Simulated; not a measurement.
# BFGeH5 radical: a reaction over two bond lengths

Aim: map the energy of the system BFH₂ + GeH₃, spin multiplicity 2 over two coordinates, and find its wells, ridges and stiffness.

Method: UHF/def2-SVP; program: unnamed code.

## 1. Reference run: BFGeH₅ radical, relaxed

Contents of input.yaml:

```yaml
crystal:
  periodic: [false, false, false]
  atoms:
    - { symbol: F, position_ang: [-1.184972, -1.095684, 0.158092] }
    - { symbol: B, position_ang: [-0.483623, -0.339529, -1.124581] }
    - { symbol: Ge, position_ang: [0.443107, 0.332218, 0.7824] }
    - { symbol: H, position_ang: [0.316767, -1.051582, -1.688612] }
    - { symbol: H, position_ang: [-1.160829, 0.576243, -1.535521] }
    - { symbol: H, position_ang: [-0.585981, 1.073674, 1.66104] }
    - { symbol: H, position_ang: [1.519529, 1.343102, 0.236921] }
    - { symbol: H, position_ang: [1.136104, -0.838342, 1.510161] }
magnetization:
  spin_polarized: true
  initial_magnetization: 1
basis:
  gaussian: { orbitals: def2-SVP }
hamiltonian:
  xc: hf
output:
  forces: true
relax:
  f_tol: 0.02
  max_steps: 120
  constraints: [{ distance: [0, 2] }, { distance: [0, 1] }]
  escape_saddle: false
```

Command:

```console
dft run input.yaml --threads 1 --pin off --max-ram 2560MiB --backend cpu --events-out ev --progress --plain --runs-dir out
```

Standard output, shortened:

```text
Warning: RAYON_NUM_THREADS=1 ignored (pool sized by the plan → 1); use --threads N
[...]
Functional definition: HF
[...]
919 factors; integrals over basis functions are off by at most 2.8e-4 eV
[...]
mean field -59918.71834840 eV, -2201.9722849378 hartree, gradient 1.5e-5 eV, S^2 0.760208; 0 other end points of the search recorded, 0 dependent functions left out
[...]
reference -59918.71834840 eV, -2201.9722849378 hartree; 26, 25 occupied and 59, 60 virtual orbitals, 919 factors
relax step   1: F+E_penalty+E_count = -59918.71834840 eV  Δ(F+E_penalty+E_count) = +0.000e0 eV  max|allowed force component| = 7.621e-1 eV/Å  Δτ_max = 0.0000 Å  (48 SCF iters, accepted)
[...]
relax step   3: F+E_penalty+E_count = -59918.77790488 eV  Δ(F+E_penalty+E_count) = -5.431e-3 eV  max|allowed force component| = 7.097e-2 eV/Å  Δτ_max = 0.0395 Å  (42 SCF iters, accepted)
[...]
relax step   4: F+E_penalty+E_count = -59918.77901652 eV  Δ(F+E_penalty+E_count) = -1.112e-3 eV  max|allowed force component| = 1.936e-2 eV/Å  Δτ_max = 0.0164 Å  (32 SCF iters, accepted)
  distance F 0 - Ge 2 held at 2.253732 Å   reaction = -5.0679e-1 eV/Å
  distance F 0 - B 1 held at 1.645877 Å   reaction = +3.3176e0 eV/Å
919 factors; integrals over basis functions are off by at most 2.7e-4 eV
mean field -59918.77901652 eV, -2201.9745144500 hartree, gradient 2.0e-5 eV, S^2 0.758431; 1 other end points of the search recorded, 0 dependent functions left out
[...]
reference -59918.77901652 eV, -2201.9745144500 hartree; 26, 25 occupied and 59, 60 virtual orbitals, 919 factors
Total energy: -59918.77901652 eV, -2201.9745144500 hartree
Atom 0 at    -1.151501    -1.060917     0.175696 Å, force     0.947470     1.113581    -2.848122 eV/Å
Atom 1 at    -0.503400    -0.354365    -1.162086 Å, force    -1.312517    -1.427367     2.677194 eV/Å
Atom 2 at     0.475999     0.358804     0.819855 Å, force     0.370543     0.321825     0.157775 eV/Å
Atom 3 at     0.255146    -1.069361    -1.734933 Å, force     0.006503    -0.008818     0.010465 eV/Å
Atom 4 at    -1.184528     0.521216    -1.591327 Å, force    -0.006169     0.006010     0.009669 eV/Å
Atom 5 at    -0.578239     1.069766     1.652273 Å, force    -0.010829     0.003032     0.002568 eV/Å
Atom 6 at     1.550375     1.366320     0.344418 Å, force     0.001481     0.003131    -0.009582 eV/Å
Atom 7 at     1.136250    -0.831364     1.496003 Å, force     0.003518    -0.011395     0.000034 eV/Å
Dipole moment:     0.302553     0.272787     0.018816 e Å
```

Wall time 11 s (1 thread of Arm Neoverse V1, shared host); peak memory 0.2 GiB.

Step by step:

| step | energy from step 1 (eV) | largest force component (eV/Å) |
| --- | --- | --- |
| 1 | 0.0000 | 0.7621 |
| 2 | -0.0541 | 0.2415 |
| 3 | -0.0596 | 0.0710 |
| 4 | -0.0607 | 0.0194 |

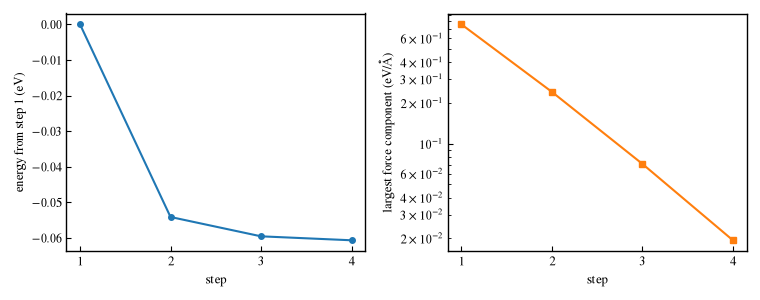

Energy and force, step by step.

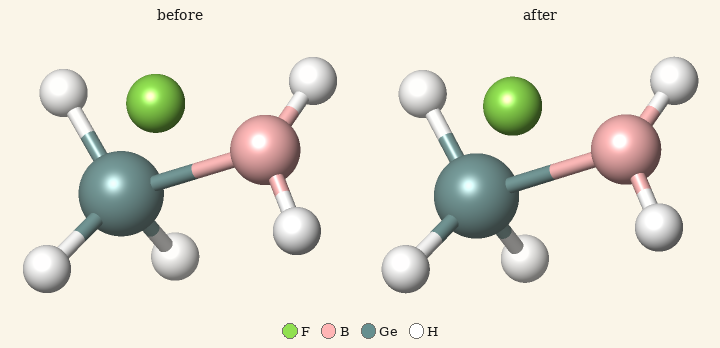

Before and after, at one scale.

Distances of close pairs at the start and the end, largest changes first:

| bond | before (Å) | after (Å) | change (Å) |
| --- | --- | --- | --- |
| B2–Ge3 | 2.224 | 2.323 | +0.099 |
| Ge3–H7 | 1.574 | 1.548 | -0.026 |
| Ge3–H6 | 1.543 | 1.520 | -0.023 |
| Ge3–H8 | 1.543 | 1.520 | -0.023 |
| B2–H5 | 1.211 | 1.189 | -0.021 |
| B2–H4 | 1.211 | 1.189 | -0.021 |

## 2. Setting up the map

- distance F1–Ge3 (bond that forms): 13 values from 1.620 to 2.820 Å
- distance F1–B2 (bond that breaks): 13 values from 1.296 to 2.496 Å

Relaxed at each point: all other coordinates. Energies count from a guessed transition structure relaxed with its forming and breaking bonds held. Points are written as (first, second).

Below, 3 of the grid's runs; all are launched alike.

## 3. The run at (1.620 Å, 1.508 Å)

Contents of input.yaml:

```yaml
crystal:
  periodic: [false, false, false]
  atoms:
    - { symbol: F, position_ang: [-0.394313, -0.356508, -0.063488] }
    - { symbol: B, position_ang: [-0.451951, -0.27059, -1.567935] }
    - { symbol: Ge, position_ang: [0.457288, 0.313763, 1.140635] }
    - { symbol: H, position_ang: [-0.091228, -1.330526, -2.0074] }
    - { symbol: H, position_ang: [-1.50723, 0.224585, -1.864488] }
    - { symbol: H, position_ang: [-0.577227, 1.016461, 2.006701] }
    - { symbol: H, position_ang: [1.452528, 1.26204, 0.501427] }
    - { symbol: H, position_ang: [1.112235, -0.859121, 1.854447] }
magnetization:
  spin_polarized: true
  initial_magnetization: 1
basis:
  gaussian: { orbitals: def2-SVP }
hamiltonian:
  xc: hf
output:
  forces: true
relax:
  f_tol: 0.02
  max_steps: 50
  escape_saddle: false
  constraints: [{ distance: [0, 2] }, { distance: [0, 1] }]
```

Command:

```console
dft run input.yaml --threads 1 --pin off --max-ram 2560MiB --backend cpu --events-out ev --progress --plain --runs-dir out
```

Standard output:

```text
Warning: RAYON_NUM_THREADS=1 ignored (pool sized by the plan → 1); use --threads N
The last accepted step is kept in <dir> (removed where the run ends without a failure and the disk answers)
Engine: dft, aarch64-unknown-linux-gnu
[... 1 set-up line as earlier in the session ...]
  exchange = exact_x
  correlation = 0
923 factors; integrals over basis functions are off by at most 2.9e-4 eV
mean field evaluation 1: about -59916.0176 eV, gradient 1.4e1 eV
mean field evaluation 2: about -59916.1097 eV, gradient 1.4e1 eV
mean field evaluation 4: about -59917.6208 eV, gradient 2.5e0 eV
mean field evaluation 8: about -59917.6663 eV, gradient 2.9e-1 eV
mean field -59917.66829959 eV, -2201.9336963557 hartree, gradient 3.4e-5 eV, S^2 0.754969; 0 other end points of the search recorded, 0 dependent functions left out
the calculation of the forces begins
reference -59917.66829959 eV, -2201.9336963557 hartree; 26, 25 occupied and 59, 60 virtual orbitals, 923 factors
relax step   1: F+E_penalty+E_count = -59917.66829959 eV  Δ(F+E_penalty+E_count) = +0.000e0 eV  max|allowed force component| = 1.121e-1 eV/Å  Δτ_max = 0.0000 Å  (43 SCF iters, accepted)
  distance F 0 - Ge 2 held at 1.620000 Å   reaction = -6.9190e0 eV/Å
  distance F 0 - B 1 held at 1.508000 Å   reaction = -2.9045e0 eV/Å
these checks for a lower state are left out or cut short: starts, cluster_reference, orbital_swaps, neighbouring_geometries, increment
923 factors; integrals over basis functions are off by at most 2.9e-4 eV
mean field evaluation 16: about -59917.5539 eV, gradient 7.7e-1 eV
mean field -59917.67154364 eV, -2201.9338155721 hartree, gradient 1.7e-5 eV, S^2 0.754719; 0 other end points of the search recorded, 0 dependent functions left out
the calculation of the forces begins
reference -59917.67154364 eV, -2201.9338155721 hartree; 26, 25 occupied and 59, 60 virtual orbitals, 923 factors
relax step   2: F+E_penalty+E_count = -59917.67154364 eV  Δ(F+E_penalty+E_count) = -3.244e-3 eV  max|allowed force component| = 7.267e-2 eV/Å  Δτ_max = 0.0217 Å  (46 SCF iters, accepted)
  distance F 0 - Ge 2 held at 1.620000 Å   reaction = -6.7879e0 eV/Å
  distance F 0 - B 1 held at 1.508000 Å   reaction = -2.8283e0 eV/Å
these checks for a lower state are left out or cut short: starts, cluster_reference, orbital_swaps, neighbouring_geometries, increment
923 factors; integrals over basis functions are off by at most 2.9e-4 eV
mean field -59917.67210432 eV, -2201.9338361768 hartree, gradient 2.8e-5 eV, S^2 0.754794; 0 other end points of the search recorded, 0 dependent functions left out
the calculation of the forces begins
reference -59917.67210432 eV, -2201.9338361768 hartree; 26, 25 occupied and 59, 60 virtual orbitals, 923 factors
relax step   3: F+E_penalty+E_count = -59917.67210432 eV  Δ(F+E_penalty+E_count) = -5.607e-4 eV  max|allowed force component| = 3.175e-2 eV/Å  Δτ_max = 0.0055 Å  (31 SCF iters, accepted)
  distance F 0 - Ge 2 held at 1.620000 Å   reaction = -6.8070e0 eV/Å
  distance F 0 - B 1 held at 1.508000 Å   reaction = -2.8346e0 eV/Å
these checks for a lower state are left out or cut short: starts, cluster_reference, orbital_swaps, neighbouring_geometries, increment
923 factors; integrals over basis functions are off by at most 2.9e-4 eV
mean field evaluation 32: about -59917.6721 eV, gradient 2.7e-1 eV
mean field -59917.67247941 eV, -2201.9338499611 hartree, gradient 1.3e-5 eV, S^2 0.754832; 0 other end points of the search recorded, 0 dependent functions left out
the calculation of the forces begins
reference -59917.67247941 eV, -2201.9338499611 hartree; 26, 25 occupied and 59, 60 virtual orbitals, 923 factors
relax step   4: F+E_penalty+E_count = -59917.67247941 eV  Δ(F+E_penalty+E_count) = -3.751e-4 eV  max|allowed force component| = 2.205e-2 eV/Å  Δτ_max = 0.0081 Å  (32 SCF iters, accepted)
  distance F 0 - Ge 2 held at 1.620000 Å   reaction = -6.8068e0 eV/Å
  distance F 0 - B 1 held at 1.508000 Å   reaction = -2.8363e0 eV/Å
these checks for a lower state are left out or cut short: starts, cluster_reference, orbital_swaps, neighbouring_geometries, increment
923 factors; integrals over basis functions are off by at most 2.9e-4 eV
mean field -59917.67292259 eV, -2201.9338662477 hartree, gradient 1.7e-5 eV, S^2 0.754844; 0 other end points of the search recorded, 0 dependent functions left out
the calculation of the forces begins
reference -59917.67292259 eV, -2201.9338662477 hartree; 26, 25 occupied and 59, 60 virtual orbitals, 923 factors
relax step   5: F+E_penalty+E_count = -59917.67292259 eV  Δ(F+E_penalty+E_count) = -4.432e-4 eV  max|allowed force component| = 1.997e-2 eV/Å  Δτ_max = 0.0142 Å  (45 SCF iters, accepted)
  distance F 0 - Ge 2 held at 1.620000 Å   reaction = -6.7921e0 eV/Å
  distance F 0 - B 1 held at 1.508000 Å   reaction = -2.8389e0 eV/Å
923 factors; integrals over basis functions are off by at most 2.9e-4 eV
mean field -59917.67292259 eV, -2201.9338662477 hartree, gradient 1.7e-5 eV, S^2 0.754844; 1 other end points of the search recorded, 0 dependent functions left out
the calculation of the forces begins
reference -59917.67292259 eV, -2201.9338662477 hartree; 26, 25 occupied and 59, 60 virtual orbitals, 923 factors
Total energy: -59917.67292259 eV, -2201.9338662477 hartree
Atom 0 at    -0.372290    -0.338277    -0.079289 Å, force    -3.344220    -2.878447    -2.297453 eV/Å
Atom 1 at    -0.453310    -0.269666    -1.583547 Å, force    -0.132554     0.148071    -2.839668 eV/Å
Atom 2 at     0.464104     0.319498     1.142258 Å, force     3.498807     2.750072     5.134875 eV/Å
Atom 3 at    -0.098745    -1.341807    -1.994121 Å, force    -0.008749    -0.010500     0.004697 eV/Å
Atom 4 at    -1.520242     0.216317    -1.846900 Å, force    -0.011122    -0.008264     0.006370 eV/Å
Atom 5 at    -0.591008     1.011091     1.995261 Å, force     0.001771     0.000678    -0.003645 eV/Å
Atom 6 at     1.468305     1.273083     0.520090 Å, force    -0.003986    -0.003715    -0.002268 eV/Å
Atom 7 at     1.103288    -0.870136     1.846146 Å, force     0.000052     0.002105    -0.002908 eV/Å
Dipole moment:     0.295739     0.171761     1.071695 e Å
```

It took 14 s on 1 thread of Arm Neoverse V1, shared host; peak memory 0.2 GiB.

Step by step:

| step | energy from step 1 (eV) | largest force component (eV/Å) |
| --- | --- | --- |
| 1 | 0.0000 | 0.1121 |
| 2 | -0.0032 | 0.0727 |
| 3 | -0.0038 | 0.0317 |
| 4 | -0.0042 | 0.0221 |
| 5 | -0.0046 | 0.0200 |

Close pairs (by a distance rule), those that changed most:

| bond | before (Å) | after (Å) | change (Å) |
| --- | --- | --- | --- |
| Ge3–H7 | 1.516 | 1.518 | +0.002 |
| Ge3–H8 | 1.521 | 1.523 | +0.002 |
| Ge3–H6 | 1.521 | 1.523 | +0.002 |
| B2–H4 | 1.203 | 1.202 | -0.001 |
| B2–H5 | 1.203 | 1.202 | -0.001 |
| F1–B2 | 1.508 | 1.508 | -0.000 |
| F1–Ge3 | 1.620 | 1.620 | +0.000 |

On the map this point reads 1.11 eV.

## 4. Point (1.620 Å, 1.424 Å)

Contents of input.yaml:

```yaml
crystal:
  periodic: [false, false, false]
  atoms:
    - { symbol: F, position_ang: [-0.380084, -0.341526, -0.094358] }
    - { symbol: B, position_ang: [-0.452397, -0.275699, -1.514996] }
    - { symbol: Ge, position_ang: [0.458361, 0.316027, 1.125902] }
    - { symbol: H, position_ang: [-0.089629, -1.324592, -1.984883] }
    - { symbol: H, position_ang: [-1.499864, 0.223184, -1.84143] }
    - { symbol: H, position_ang: [-0.592166, 1.006596, 1.981137] }
    - { symbol: H, position_ang: [1.457764, 1.266565, 0.49908] }
    - { symbol: H, position_ang: [1.098116, -0.87045, 1.829447] }
magnetization:
  spin_polarized: true
  initial_magnetization: 1
basis:
  gaussian: { orbitals: def2-SVP }
hamiltonian:
  xc: hf
output:
  forces: true
relax:
  f_tol: 0.02
  max_steps: 50
  escape_saddle: false
  constraints: [{ distance: [0, 2] }, { distance: [0, 1] }]
```

Command:

```console
dft run input.yaml --threads 1 --pin off --max-ram 2560MiB --backend cpu --events-out ev --progress --plain --runs-dir out
```

Standard output:

```text
Warning: RAYON_NUM_THREADS=1 ignored (pool sized by the plan → 1); use --threads N
[... 5 set-up lines as earlier in the session ...]
922 factors; integrals over basis functions are off by at most 2.8e-4 eV
mean field evaluation 1: about -59915.7002 eV, gradient 1.4e1 eV
mean field evaluation 2: about -59915.8003 eV, gradient 1.4e1 eV
mean field evaluation 4: about -59917.3199 eV, gradient 2.4e0 eV
mean field evaluation 8: about -59917.3611 eV, gradient 2.9e-1 eV
mean field -59917.36311463 eV, -2201.9224810151 hartree, gradient 2.4e-5 eV, S^2 0.755182; 0 other end points of the search recorded, 0 dependent functions left out
the calculation of the forces begins
reference -59917.36311463 eV, -2201.9224810151 hartree; 26, 25 occupied and 59, 60 virtual orbitals, 922 factors
relax step   1: F+E_penalty+E_count = -59917.36311463 eV  Δ(F+E_penalty+E_count) = +0.000e0 eV  max|allowed force component| = 1.136e-1 eV/Å  Δτ_max = 0.0000 Å  (47 SCF iters, accepted)
  distance F 0 - Ge 2 held at 1.620000 Å   reaction = -7.1779e0 eV/Å
  distance F 0 - B 1 held at 1.424000 Å   reaction = -4.6700e0 eV/Å
these checks for a lower state are left out or cut short: starts, cluster_reference, orbital_swaps, neighbouring_geometries, increment
922 factors; integrals over basis functions are off by at most 2.8e-4 eV
mean field evaluation 16: about -59917.2419 eV, gradient 7.2e-1 eV
mean field -59917.36632433 eV, -2201.9225989697 hartree, gradient 1.7e-5 eV, S^2 0.754942; 0 other end points of the search recorded, 0 dependent functions left out
the calculation of the forces begins
reference -59917.36632433 eV, -2201.9225989697 hartree; 26, 25 occupied and 59, 60 virtual orbitals, 922 factors
relax step   2: F+E_penalty+E_count = -59917.36632433 eV  Δ(F+E_penalty+E_count) = -3.210e-3 eV  max|allowed force component| = 4.658e-2 eV/Å  Δτ_max = 0.0189 Å  (45 SCF iters, accepted)
  distance F 0 - Ge 2 held at 1.620000 Å   reaction = -7.0593e0 eV/Å
  distance F 0 - B 1 held at 1.424000 Å   reaction = -4.5931e0 eV/Å
these checks for a lower state are left out or cut short: starts, cluster_reference, orbital_swaps, neighbouring_geometries, increment
922 factors; integrals over basis functions are off by at most 2.8e-4 eV
mean field -59917.36653566 eV, -2201.9226067358 hartree, gradient 2.0e-5 eV, S^2 0.754998; 0 other end points of the search recorded, 0 dependent functions left out
the calculation of the forces begins
reference -59917.36653566 eV, -2201.9226067358 hartree; 26, 25 occupied and 59, 60 virtual orbitals, 922 factors
relax step   3: F+E_penalty+E_count = -59917.36653566 eV  Δ(F+E_penalty+E_count) = -2.113e-4 eV  max|allowed force component| = 1.913e-2 eV/Å  Δτ_max = 0.0038 Å  (32 SCF iters, accepted)
  distance F 0 - Ge 2 held at 1.620000 Å   reaction = -7.0682e0 eV/Å
  distance F 0 - B 1 held at 1.424000 Å   reaction = -4.5956e0 eV/Å
922 factors; integrals over basis functions are off by at most 2.8e-4 eV
mean field evaluation 32: about -59917.3665 eV, gradient 2.0e-5 eV
mean field -59917.36653566 eV, -2201.9226067358 hartree, gradient 2.0e-5 eV, S^2 0.754998; 1 other end points of the search recorded, 0 dependent functions left out
the calculation of the forces begins
reference -59917.36653566 eV, -2201.9226067358 hartree; 26, 25 occupied and 59, 60 virtual orbitals, 922 factors
Total energy: -59917.36653566 eV, -2201.9226067358 hartree
Atom 0 at    -0.374199    -0.336565    -0.099903 Å, force    -3.392654    -3.058911    -0.766313 eV/Å
Atom 1 at    -0.446325    -0.269407    -1.520489 Å, force    -0.251897     0.201005    -4.595279 eV/Å
Atom 2 at     0.460979     0.318500     1.123930 Å, force     3.639322     2.853128     5.355529 eV/Å
Atom 3 at    -0.089145    -1.329032    -1.968643 Å, force    -0.000513     0.003785     0.001847 eV/Å
Atom 4 at    -1.503543     0.222183    -1.823704 Å, force     0.003520    -0.001033     0.002278 eV/Å
Atom 5 at    -0.602404     1.003150     1.970582 Å, force     0.000229     0.001013    -0.001388 eV/Å
Atom 6 at     1.462438     1.270297     0.498647 Å, force     0.001557     0.000677     0.004039 eV/Å
Atom 7 at     1.092300    -0.879021     1.819479 Å, force     0.000436     0.000337    -0.000713 eV/Å
Dipole moment:     0.309587     0.177127     1.153501 e Å
```

Wall time 8.9 s (1 thread of Arm Neoverse V1, shared host); peak memory 0.2 GiB.

Step by step:

| step | energy from step 1 (eV) | largest force component (eV/Å) |
| --- | --- | --- |
| 1 | 0.0000 | 0.1136 |
| 2 | -0.0032 | 0.0466 |
| 3 | -0.0034 | 0.0191 |

Close pairs (by a distance rule), those that changed most:

| bond | before (Å) | after (Å) | change (Å) |
| --- | --- | --- | --- |
| Ge3–H7 | 1.515 | 1.517 | +0.002 |
| Ge3–H6 | 1.520 | 1.522 | +0.001 |
| Ge3–H8 | 1.521 | 1.522 | +0.001 |
| B2–H4 | 1.205 | 1.205 | -0.001 |
| B2–H5 | 1.205 | 1.205 | -0.001 |
| F1–Ge3 | 1.620 | 1.620 | +0.000 |
| F1–B2 | 1.424 | 1.424 | +0.000 |

On the map this point reads 1.41 eV.

## 5. Point (2.820 Å, 1.296 Å)

Contents of input.yaml:

```yaml
crystal:
  periodic: [false, false, false]
  atoms:
    - { symbol: F, position_ang: [-0.405974, -0.296407, -0.718] }
    - { symbol: B, position_ang: [-1.068696, -0.817632, -1.702246] }
    - { symbol: Ge, position_ang: [1.127285, 0.904557, 1.321412] }
    - { symbol: H, position_ang: [-0.663777, -1.820336, -2.206309] }
    - { symbol: H, position_ang: [-2.063463, -0.278506, -2.080689] }
    - { symbol: H, position_ang: [-0.330756, 1.27733, 1.612814] }
    - { symbol: H, position_ang: [2.037009, 1.635417, 2.329255] }
    - { symbol: H, position_ang: [1.368477, -0.604325, 1.443664] }
magnetization:
  spin_polarized: true
  initial_magnetization: 1
basis:
  gaussian: { orbitals: def2-SVP }
hamiltonian:
  xc: hf
output:
  forces: true
relax:
  f_tol: 0.02
  max_steps: 50
  escape_saddle: false
  constraints: [{ distance: [0, 2] }, { distance: [0, 1] }]
```

Command:

```console
dft run input.yaml --threads 1 --pin off --max-ram 2560MiB --backend cpu --events-out ev --progress --plain --runs-dir out
```

Standard output, shortened:

```text
Warning: RAYON_NUM_THREADS=1 ignored (pool sized by the plan → 1); use --threads N
[...]
[... 1 set-up line as earlier in the session ...]
[...]
927 factors; integrals over basis functions are off by at most 2.2e-4 eV
[...]
mean field -59920.12554752 eV, -2202.0239985516 hartree, gradient 1.7e-5 eV, S^2 0.753820; 0 other end points of the search recorded, 0 dependent functions left out
[...]
reference -59920.12554752 eV, -2202.0239985516 hartree; 26, 25 occupied and 59, 60 virtual orbitals, 927 factors
relax step   1: F+E_penalty+E_count = -59920.12554752 eV  Δ(F+E_penalty+E_count) = +0.000e0 eV  max|allowed force component| = 1.243e-1 eV/Å  Δτ_max = 0.0000 Å  (47 SCF iters, accepted)
[...]
relax step   3: F+E_penalty+E_count = -59920.12823723 eV  Δ(F+E_penalty+E_count) = -1.287e-3 eV  max|allowed force component| = 8.487e-2 eV/Å  Δτ_max = 0.0384 Å  (36 SCF iters, accepted)
[...]
reference -59920.12905195 eV, -2202.0241273368 hartree; 26, 25 occupied and 59, 60 virtual orbitals, 927 factors
Total energy: -59920.12905195 eV, -2202.0241273368 hartree
Atom 0 at    -0.394497    -0.284045    -0.730748 Å, force     0.292030     0.233393     0.442524 eV/Å
Atom 1 at    -1.067236    -0.816326    -1.702198 Å, force    -0.530831    -0.419883    -0.765618 eV/Å
Atom 2 at     1.126182     0.902990     1.326163 Å, force     0.234842     0.183458     0.317993 eV/Å
Atom 3 at    -0.653196    -1.828146    -2.190229 Å, force    -0.001151     0.009176     0.006995 eV/Å
Atom 4 at    -2.069016    -0.269384    -2.063677 Å, force     0.009395    -0.002735     0.005816 eV/Å
Atom 5 at    -0.337491     1.266911     1.600080 Å, force     0.000253     0.000747    -0.001857 eV/Å
Atom 6 at     2.038957     1.636989     2.329131 Å, force    -0.005181    -0.004341    -0.003976 eV/Å
Atom 7 at     1.356401    -0.608892     1.431379 Å, force     0.000643     0.000186    -0.001877 eV/Å
Dipole moment:    -0.159749    -0.121764    -0.268237 e Å
```

Run time: 11 s. Hardware: 1 thread of Arm Neoverse V1, shared host; peak memory 0.2 GiB.

Energy on the map's scale: −1.35 eV.

(Part 1 of 2 ends here.)
